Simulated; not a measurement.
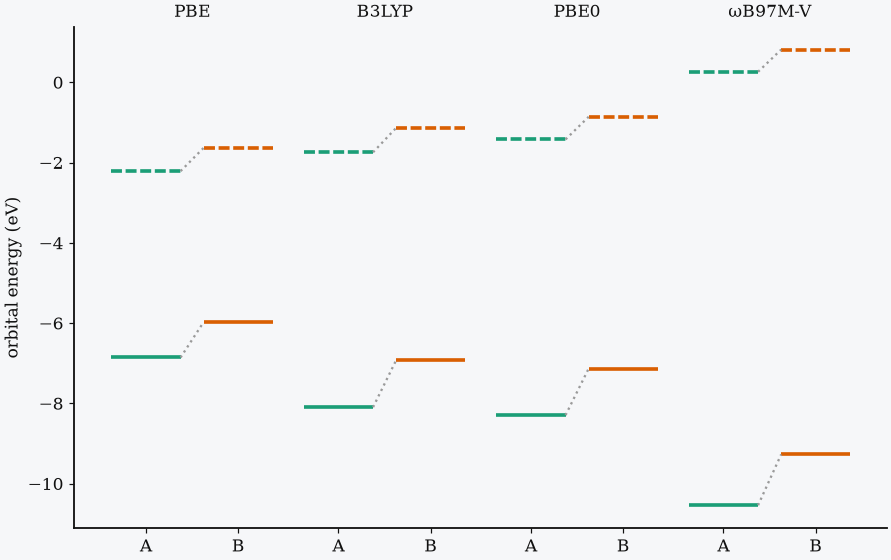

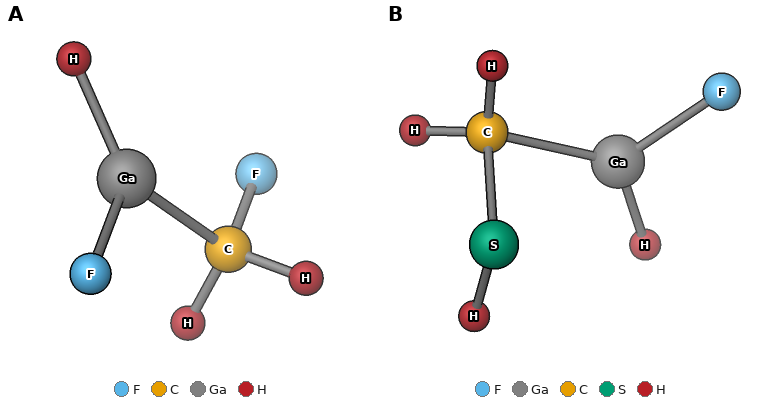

One change: A, CH₃F₂Ga (SMILES F[CH2][GaH][F]), becomes B, CH₄FGaS (SMILES [F][GaH][CH2]S). F on C is replaced by SH. HOMO (solid) and LUMO (dashed) computed in def2-TZVPP at PBE0-D4/def2-TZVP geometries, both minima by their frequencies, gas phase. Empty levels above zero depend strongly on the basis.

Q: What does the change do to HOMO and LUMO?

A: PBE: the HOMO rises by 0.88 eV, the LUMO rises by 0.58 eV, and the separation goes from 4.64 to 4.34 eV. B3LYP: the HOMO rises by 1.17 eV, the LUMO rises by 0.61 eV, and the separation goes from 6.35 to 5.79 eV. PBE0: the HOMO rises by 1.16 eV, the LUMO rises by 0.56 eV, and the separation goes from 6.87 to 6.27 eV. ωB97M-V: the HOMO rises by 1.27 eV, the LUMO rises by 0.55 eV, and the separation goes from 10.80 to 10.09 eV.

Q: Do the functionals agree on the effect?

A: They agree on the direction for both levels; the HOMO shift lies between 0.88 and 1.27 eV and the LUMO shift between 0.55 and 0.61 eV, while the separations themselves differ by up to 6.2 eV between functionals.

Known limits of this run: one conformer of each flexible molecule.
